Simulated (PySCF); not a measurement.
## Electronic structure of BeGe (triplet) in real space

```xyz
2

Be    0.0000    0.0000   -1.9413
Ge    0.0000    0.0000    0.2367
```

⟨S²⟩ = 2.08, above the pure value of 2.00.

All numbers below come from PBE0/pcseg-1, non-relativistic, at a bond length of 2.178 Å in PySCF.

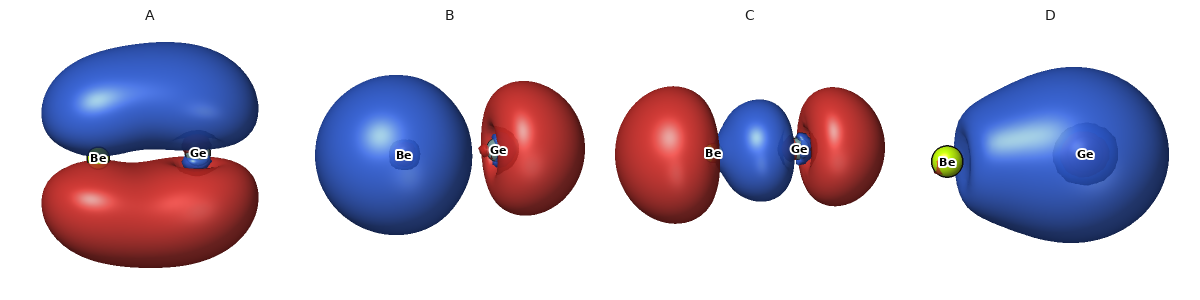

Figure 1. Four frontier β-spin orbitals, each drawn at the value that holds 80 % of its norm (blue and red are the two phases), in no order; of a degenerate pair one member is drawn.

**Name the orbitals and rank them from lowest to highest energy.**

Orbital D: σ, occupied in this spin, −11.98 eV; mainly on Ge (90 %).
Orbital B: σ, occupied in this spin, −6.69 eV; shared between the atoms (Be 60 %, Ge 40 %).
Orbital C: σ, empty in this spin, −3.14 eV; shared between the atoms (Be 55 %, Ge 45 %).
Orbital A: π, empty in this spin, −2.57 eV; bonding, with no node between the atoms.

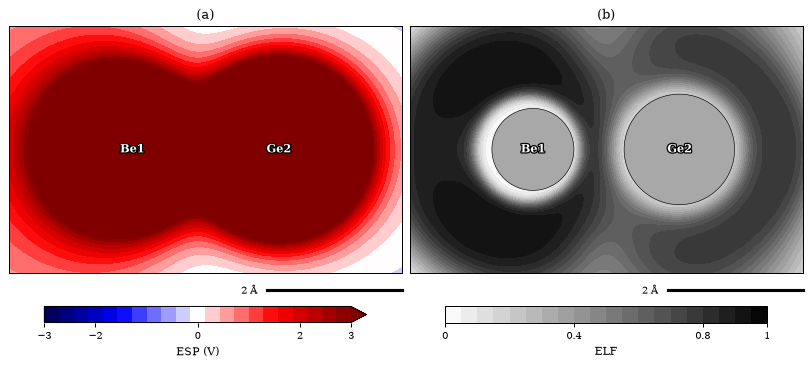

Figure 2. (a) electrostatic potential; (b) electron localisation function on a plane that holds the molecular axis. Grey discs cover the atomic cores in the ELF map.

**Interpret the plot.**

- The plane passes through Be and Ge nuclei.
- Be–Ge (2.18 Å): the ELF is about 0.60 at the midpoint.
- The potential has no marked negative region in this plane.

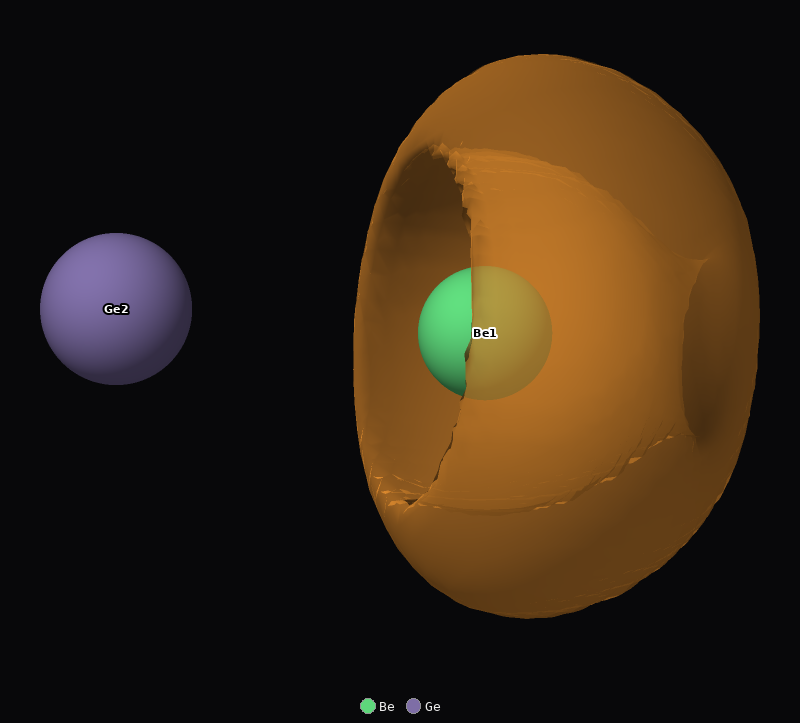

Figure 3. Isosurface of the ELF at 0.9 (orange), seen from one side. Core shells and regions of very low density are left out.

**What do the ELF domains correspond to?**

The surface consists of one region wrapped around Be (its valence shell).

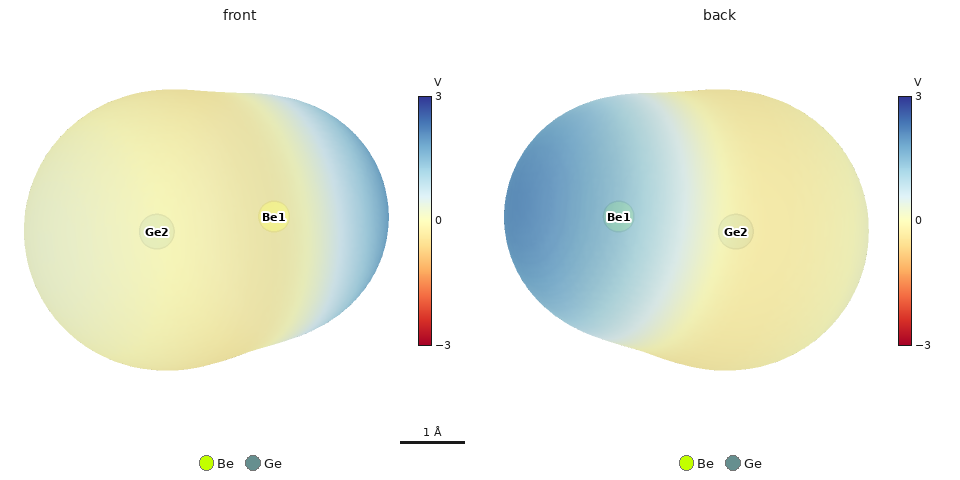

Figure 4. The molecular electrostatic potential painted on the density surface at 0.002 e/bohr³, seen from the front and from behind; red is negative and blue positive.

**Describe the electrostatic potential map.**

The most negative region (about −0.3 V) lies over Ge2, the most positive (about +2.1 V, or +48 kcal/mol for a unit charge) over Be1.
